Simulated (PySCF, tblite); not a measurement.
# Si₃N₃H₈−, a cluster model of a defect (nitride 3-ring): infrared bands, NMR shifts, core binding energies and electronic excitations, part 2 of 2

tblite 0.8.0 and PySCF 2.14.0. Atoms count from 0, parts from 1.

## (5) X-ray photoelectron lines: SCAN, X2C

Job settings and geometry (Å):

```
{"job": {"kind": "xps", "holes": 4}, "charge": -1, "multiplicity": 1}
N      0.911253     1.528558    -0.123475
Si    -0.216013     1.198651     1.084151
N     -0.302528    -0.511083     1.286939
Si    -0.427012    -1.572243    -0.065826
N      0.711552    -1.097042    -1.212888
Si     1.288667     0.575228    -1.622534
H      1.196731     2.489449    -0.224275
H     -1.597652     1.744789     0.870301
H      0.216005     1.744213     2.402305
H     -0.756021    -0.825273     2.127131
H     -0.136460    -2.936486     0.458982
H     -1.854341    -1.626505    -0.527922
H      0.874667    -1.733341    -1.976779
H      0.091151     1.021085    -2.476108
```

Level: delta-SCF UKS SCAN, pcX-2 on the ionised atom, pcseg-1 elsewhere, spin-free X2C.

Log:

```text
ground state, core basis on atom 1 (Si), 178 functions
  cycle   1  E = -1039.18277880  |g| = 9.24e-01
  cycle   2  E = -1038.63451257  |g| = 1.72e+00
  cycle   3  E = -1039.38056815  |g| = 1.30e-01
  cycle   4  E = -1039.38396724  |g| = 9.14e-02
  cycle   5  E = -1039.38595982  |g| = 2.04e-02
  cycle   6  E = -1039.38606326  |g| = 5.16e-03
  cycle   7  E = -1039.38607210  |g| = 9.92e-04
  cycle   8  E = -1039.38607543  |g| = 3.55e-04
  E(ground) = -1039.45116283 Eh
hole in Si 2p of atom 1
  cycle   1  E = -1035.27260689  |g| = 1.25e+00
  cycle   2  E = -1033.20482768  |g| = 1.95e+00
  cycle   3  E = -1035.29886676  |g| = 6.61e-01
  cycle   4  E = -1035.58942442  |g| = 1.81e-01
  cycle   5  E = -1035.58748514  |g| = 1.81e-01
  cycle   6  E = -1035.60555667  |g| = 2.95e-02
  cycle   7  E = -1035.60609952  |g| = 1.28e-02
  cycle   8  E = -1035.60618711  |g| = 6.00e-03
  cycle   9  E = -1035.60620249  |g| = 1.81e-03
  cycle  10  E = -1035.60620552  |g| = 6.06e-04
  cycle  11  E = -1035.60620712  |g| = 3.97e-04
  E(ion) = -1035.68140806 Eh   <S^2> = 0.7518   hole on atom = 1.003   binding energy = 102.580 eV
  2p3/2 = 102.397 eV   2p1/2 = 103.022 eV
ground state, core basis on atom 2 (N), 167 functions
  cycle   1  E = -1039.29929232  |g| = 7.73e-02
  cycle   2  E = -1039.29928097  |g| = 2.98e-02
  cycle   3  E = -1039.29931450  |g| = 2.86e-02
  cycle   4  E = -1039.29949301  |g| = 6.52e-03
  cycle   5  E = -1039.29950882  |g| = 6.97e-04
  cycle   6  E = -1039.29950660  |g| = 2.07e-04
  E(ground) = -1039.40402422 Eh
hole in N 1s of atom 2
  cycle   1  E = -1023.88782252  |g| = 1.87e+00
  cycle   2  E = -1021.59419570  |g| = 2.52e+00
  cycle   3  E = -1024.33404808  |g| = 6.55e-01
  cycle   4  E = -1024.22087395  |g| = 6.33e-01
  cycle   5  E = -1024.57243242  |g| = 1.91e-01
  cycle   6  E = -1024.60499920  |g| = 5.25e-02
  cycle   7  E = -1024.60642035  |g| = 1.49e-02
  cycle   8  E = -1024.60653939  |g| = 5.01e-03
  cycle   9  E = -1024.60655050  |g| = 2.75e-03
  cycle  10  E = -1024.60655860  |g| = 7.94e-04
  cycle  11  E = -1024.60655993  |g| = 4.25e-04
  E(ion) = -1024.70996728 Eh   <S^2> = 0.7736   hole on atom = 1.000   binding energy = 399.846 eV
ground state, core basis on atom 4 (N), 167 functions
  cycle   1  E = -1039.29893692  |g| = 7.30e-02
  cycle   2  E = -1039.29892561  |g| = 1.96e-02
  cycle   3  E = -1039.29883825  |g| = 2.78e-02
  cycle   4  E = -1039.29900562  |g| = 3.84e-03
  cycle   5  E = -1039.29900814  |g| = 6.56e-04
  cycle   6  E = -1039.29901005  |g| = 2.26e-04
  E(ground) = -1039.40311491 Eh
hole in N 1s of atom 4
  cycle   1  E = -1023.91462901  |g| = 1.87e+00
  cycle   2  E = -1021.70576674  |g| = 2.54e+00
  cycle   3  E = -1024.36362296  |g| = 7.19e-01
  cycle   4  E = -1024.53143988  |g| = 4.60e-01
  cycle   5  E = -1024.62570711  |g| = 1.67e-01
  cycle   6  E = -1024.63874528  |g| = 2.56e-02
  cycle   7  E = -1024.63909153  |g| = 1.34e-02
  cycle   8  E = -1024.63916656  |g| = 5.36e-03
  cycle   9  E = -1024.63917940  |g| = 1.21e-03
  cycle  10  E = -1024.63918114  |g| = 3.80e-04
  E(ion) = -1024.74245281 Eh   <S^2> = 0.7677   hole on atom = 1.000   binding energy = 398.937 eV
ground state, core basis on atom 5 (Si), 178 functions
  cycle   1  E = -1039.38250395  |g| = 2.90e-01
  cycle   2  E = -1039.38262682  |g| = 4.42e-02
  cycle   3  E = -1039.38258414  |g| = 3.47e-02
  cycle   4  E = -1039.38276505  |g| = 1.22e-02
  cycle   5  E = -1039.38280622  |g| = 1.91e-03
  cycle   6  E = -1039.38280781  |g| = 1.99e-04
  E(ground) = -1039.44741222 Eh
hole in Si 2p of atom 5
  cycle   1  E = -1035.33448832  |g| = 1.24e+00
  cycle   2  E = -1035.20683346  |g| = 1.11e+00
  cycle   3  E = -1035.64207081  |g| = 2.47e-01
  cycle   4  E = -1035.67255158  |g| = 1.14e-01
  cycle   5  E = -1035.67699330  |g| = 5.61e-02
  cycle   6  E = -1035.67863452  |g| = 5.88e-03
  cycle   7  E = -1035.67864554  |g| = 2.91e-03
  cycle   8  E = -1035.67865118  |g| = 8.80e-04
  cycle   9  E = -1035.67865034  |g| = 3.45e-04
  E(ion) = -1035.75448927 Eh   <S^2> = 0.7526   hole on atom = 1.003   binding energy = 100.490 eV
  2p3/2 = 100.348 eV   2p1/2 = 100.978 eV
```

Run time: 97 s. Hardware: 1 thread of Arm Neoverse N1, shared host; peak memory 0.64 GiB.

Binding energies by hole, beside the orbital energy of the ground state; the difference holds orbital relaxation and, for a density functional, its self-interaction error:

| hole | stands for | environment | ΔSCF (eV; 2p as the shell's mean) | −ε (eV) | ⟨S²⟩ |
| --- | --- | --- | --- | --- | --- |
| Si2p on Si1 | Si1, Si3 | silicon bonded to 2 N, 2 H | 102.61 | 92.0 | 0.752 |
| N1s on N2 | N2 | nitrogen bonded to 2 Si, H | 399.85 | 381.2 | 0.774 |
| N1s on N4 | N0, N4 | nitrogen bonded to 2 Si, H | 398.94 | 380.5 | 0.768 |
| Si2p on Si5 | Si5 | silicon bonded to 2 N, H | 100.56 | 90.3 | 0.753 |

Each hole run stands for the others of its class of like atoms.

With the spin-orbit splitting: Si1 2p3/2 102.40, 2p1/2 103.02 eV; Si5 2p3/2 100.35, 2p1/2 100.98 eV. The table gives each 2p level as the mean over the whole 2p shell (two parts 2p3/2, one part 2p1/2), which differs a little from the single hole in the log.

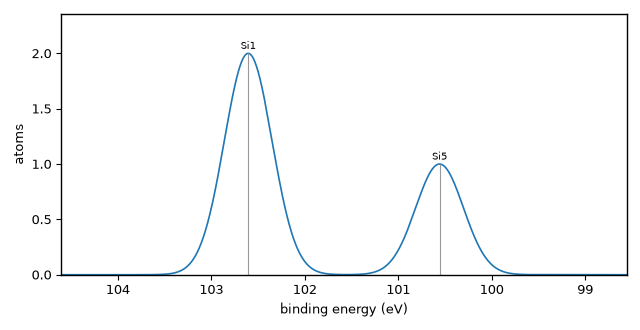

The Si2p photoelectron lines, weighted by the number of atoms. Lines are broadened to a width of 0.60 eV (Gaussian).

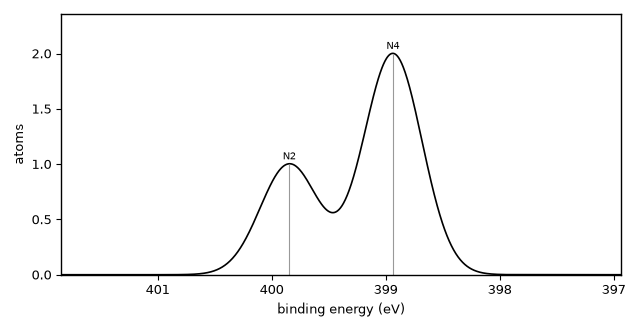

The N1s photoelectron lines, weighted by the number of atoms. Lines are broadened to a width of 0.60 eV (Gaussian).

## (6) Shielding tensors: WP04/def2-SVP in chloroform

Same as in step 5 but for these lines:

```diff
@@ -1,2 +1,2 @@
-{"job": {"kind": "xps", "holes": 4}, "charge": -1, "multiplicity": 1}
+{"job": {"kind": "nmr", "xc": "WP04", "basis": "def2-SVP", "pop": true, "solvent": "chloroform"}, "charge": -1, "multiplicity": 1}
 N      0.911253     1.528558    -0.123475
```

Level: GIAO WP04/def2-SVP NMR shielding, non-relativistic, IEF-PCM chloroform.

Log:

```text
coarse grid: 13024 points
cycle   1  E = -1050.3576820027  dE =  5.303e-01  |g| = 1.194e+00  |ddm| = 3.813e+00
cycle   2  E = -1049.7043969492  dE =  6.533e-01  |g| = 1.996e+00  |ddm| = 3.836e+00
cycle   3  E = -1050.6784515671  dE = -9.741e-01  |g| = 1.110e-01  |ddm| = 2.731e+00
cycle   4  E = -1050.6805498757  dE = -2.098e-03  |g| = 8.244e-02  |ddm| = 2.181e-01
cycle   5  E = -1050.6820278438  dE = -1.478e-03  |g| = 1.543e-02  |ddm| = 8.270e-02
cycle   6  E = -1050.6820897663  dE = -6.192e-05  |g| = 1.599e-03  |ddm| = 2.017e-02
cycle   7  E = -1050.6820907462  dE = -9.799e-07  |g| = 3.349e-04  |ddm| = 3.749e-03
final grid: 111736 points
cycle   8  E = -1050.8386350323  dE = -2.017e-05  |g| = 5.983e-03  |ddm| = 2.268e-02
cycle   9  E = -1050.8386204811  dE =  1.455e-05  |g| = 1.005e-02  |ddm| = 1.611e-02
cycle  10  E = -1050.8386432161  dE = -2.274e-05  |g| = 2.603e-04  |ddm| = 9.844e-03
cycle  11  E = -1050.8386432262  dE = -1.013e-08  |g| = 1.982e-04  |ddm| = 4.987e-04
cycle  12  E = -1050.8386432346  dE = -8.420e-09  |g| = 4.144e-05  |ddm| = 2.005e-04
cycle  13  E = -1050.8386432351  dE = -4.436e-10  |g| = 7.189e-06  |ddm| = 6.811e-05
converged SCF energy = -1050.8386432351

GIAO shielding tensors (ppm)
atom      isotropic    diamagn.    paramagn.     s11        s22        s33       span
  0 N      247.373     315.700     -68.327    201.312    233.970    306.838    105.526
  1 Si     469.896     881.477    -411.580    441.208    454.575    513.905     72.697
  2 N      249.784     317.249     -67.465    222.827    238.618    287.906     65.079
  3 Si     469.896     881.481    -411.584    441.257    454.584    513.848     72.591
  4 N      247.310     315.698     -68.389    201.255    233.910    306.764    105.509
  5 Si     403.966     877.893    -473.927    341.271    370.751    499.875    158.603
  6 H       33.630      30.382       3.248     25.725     29.936     45.228     19.503
  7 H       27.271      32.100      -4.828     23.829     25.299     32.687      8.858
  8 H       27.684      30.865      -3.181     24.583     25.064     33.405      8.822
  9 H       32.797      30.857       1.940     25.233     28.557     44.601     19.368
 10 H       27.685      30.871      -3.186     24.580     25.066     33.410      8.830
 11 H       27.268      32.090      -4.822     23.825     25.294     32.685      8.859
 12 H       33.632      30.382       3.250     25.731     29.943     45.222     19.491
 13 H       26.326      32.891      -6.564     23.425     25.624     29.931      6.506
```

Wall time 28 s (1 thread of Arm Neoverse N1, shared host); peak memory 0.93 GiB.

In short: σ N0 247.3, N2 249.8, Si5 404.0, Si1 469.9, H13 26.33, H7 27.27 ppm (means over like atoms).

## (7) Excited states and response: B97-D/jun-cc-pV(D+d)Z

Same as in step 6 but for these lines:

```diff
@@ -1,2 +1,2 @@
-{"job": {"kind": "nmr", "xc": "WP04", "basis": "def2-SVP", "pop": true, "solvent": "chloroform"}, "charge": -1, "multiplicity": 1}
+{"job": {"kind": "uv", "xc": "B97-D", "basis": "jun-cc-pV(D+d)Z", "nstates": 6, "ntriplets": 4, "tda": true, "scf": {"diis": false, "max_cycle": 82}}, "charge": -1, "multiplicity": 1}
 N      0.911253     1.528558    -0.123475
```

Level: TDA B97-D/jun-cc-pV(D+d)Z, vertical, gas phase, core orbitals frozen in the response.

Log:

```text
final grid: 111736 points
cycle   1  E = -1037.3085565712  dE =  6.475e-01  |g| = 9.811e-01  |ddm| = 3.553e+00
cycle   2  E = -1033.8284505887  dE =  3.480e+00  |g| = 2.986e+00  |ddm| = 8.852e+01
cycle   3  E = -1020.8657965688  dE =  1.296e+01  |g| = 6.727e+00  |ddm| = 8.849e+01
cycle   4  E = -975.5920726079  dE =  4.527e+01  |g| = 7.664e+00  |ddm| = 1.560e+02
cycle   5  E = -958.4060072981  dE =  1.719e+01  |g| = 1.185e+01  |ddm| = 1.569e+02
cycle   6  E = -786.8756867823  dE =  1.715e+02  |g| = 1.650e+01  |ddm| = 7.112e+01
cycle   7  E = -537.9028774248  dE =  2.490e+02  |g| = 1.431e+01  |ddm| = 9.320e+01
cycle   8  E = -720.1998563761  dE = -1.823e+02  |g| = 1.685e+01  |ddm| = 6.867e+01
cycle   9  E = -593.3005490699  dE =  1.269e+02  |g| = 1.380e+01  |ddm| = 7.417e+01
cycle  10  E = -731.1089856582  dE = -1.378e+02  |g| = 1.639e+01  |ddm| = 7.582e+01
[... 62 cycles left out ...]
cycle  73  E = -592.3548733172  dE =  1.389e+02  |g| = 1.381e+01  |ddm| = 7.749e+01
cycle  74  E = -731.2735414797  dE = -1.389e+02  |g| = 1.637e+01  |ddm| = 7.749e+01
cycle  75  E = -592.3548825763  dE =  1.389e+02  |g| = 1.381e+01  |ddm| = 7.749e+01
cycle  76  E = -731.2735805176  dE = -1.389e+02  |g| = 1.637e+01  |ddm| = 7.749e+01
cycle  77  E = -592.3548914562  dE =  1.389e+02  |g| = 1.381e+01  |ddm| = 7.749e+01
cycle  78  E = -731.2736178988  dE = -1.389e+02  |g| = 1.637e+01  |ddm| = 7.749e+01
cycle  79  E = -592.3548999655  dE =  1.389e+02  |g| = 1.381e+01  |ddm| = 7.749e+01
cycle  80  E = -731.2736536680  dE = -1.389e+02  |g| = 1.637e+01  |ddm| = 7.749e+01
cycle  81  E = -592.3549081134  dE =  1.389e+02  |g| = 1.381e+01  |ddm| = 7.749e+01
cycle  82  E = -731.2736878720  dE = -1.389e+02  |g| = 1.637e+01  |ddm| = 7.749e+01
SCF not converged, last energy = -731.2736878720
```

It took 3.8 min on 1 thread of Arm Neoverse N1, shared host; peak memory 0.71 GiB.

Diagnosis: The SCF swings between two densities 138.92 Eh apart: plain iteration without DIIS overshoots. The remedy is to turn DIIS on. Numbers printed on the way are no properties of the molecule.

## (8) Comparing the runs: NMR shifts

Isotropic shieldings (ppm) of some atoms, chosen among heavy atoms and hydrogens apart, means over like atoms, with basis size and wall time:

| run | H13 | H7 | H8 | N0 | N2 | Si5 | Si1 | functions | time |
| --- | --- | --- | --- | --- | --- | --- | --- | --- | --- |
| PBE0/pcSseg-1 | 24.10 | 26.21 | 26.44 | 246.6 | 249.6 | 316.3 | 408.0 | 163 | 46 s |
| WP04/def2-SVP in chloroform | 26.33 | 27.27 | 27.68 | 247.3 | 249.8 | 404.0 | 469.9 | 136 | 28 s |

## (9) What came out

The summary covers parts 1 to 2.

| quantity | value |
| --- | --- |
| strongest single infrared mode (GFN2-xTB) | 1891 cm⁻¹ |
| 1H shifts against TMS (PBE0/pcSseg-1, means over atoms taken as alike) | 7.62, 5.51, 5.27, -1.38, -1.85 ppm |
| 15N shifts against NH3 (PBE0/pcSseg-1, means over atoms taken as alike) | 21.2, 18.1 ppm |
| 29Si shifts against TMS (PBE0/pcSseg-1, means over atoms taken as alike) | 32.9, -58.9 ppm |
| Si2p binding energies, SCAN/pcX-2 | Si1 102.61, Si5 100.56 eV |
| N1s binding energies, SCAN/pcX-2 | N2 399.85, N4 398.94 eV |
| range of the shielding of Si5 | 316.3 to 404.0 ppm |
| runs | 6, of which 1 failed and 0 ended on unsound input |

In words: No mode is imaginary at GFN2-xTB; the softest lies at 70 cm⁻¹. At PBE0/pcSseg-1: The largest span, 208 ppm, is at Si5, where the paramagnetic term is -560 ppm. The Si2p levels kept as sound span 2.05 eV, from Si5 (silicon bonded to 2 N, H) up to Si1 (silicon bonded to 2 N, 2 H). N2 (nitrogen bonded to 2 Si, H) binds its N1s electron 0.91 eV more tightly than N4 (nitrogen bonded to 2 Si, H). In ppm, Si5 moves most: its shielding spreads over 87.7 ppm, from 316.3 (PBE0/pcSseg-1) to 404.0 (WP04/def2-SVP in chloroform). A capped cluster stands for the solid here, so long-range fields and strain are missing, and bands or shifts of the capping hydrogens have no counterpart in it.
